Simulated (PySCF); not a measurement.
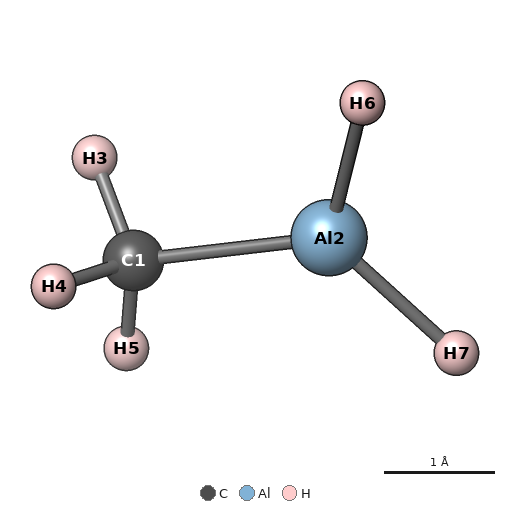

Atoms carry their numbers in the input. The computed structure is the end point of a PBE0-D3(BJ)/def2-SVP optimisation. No frequency run is at hand to confirm it as a minimum.

Give these bond angles: Al2–C1–H3, Al2–C1–H4, Al2–C1–H5, H3–C1–H4, H3–C1–H5, H4–C1–H5, C1–Al2–H6, C1–Al2–H7, H6–Al2–H7.

| angle | degrees |
| --- | --- |
| Al2–C1–H3 | 111.6 |
| Al2–C1–H4 | 109.7 |
| Al2–C1–H5 | 113.6 |
| H3–C1–H4 | 105.9 |
| H3–C1–H5 | 108.3 |
| H4–C1–H5 | 107.5 |
| C1–Al2–H6 | 119.8 |
| C1–Al2–H7 | 121.5 |
| H6–Al2–H7 | 118.7 |

Time and hardware: the PBE0-D3(BJ)/def2-SVP geometry optimisation behind this (7 atoms in its input) needed 8.2 s on one thread (processor not recorded).
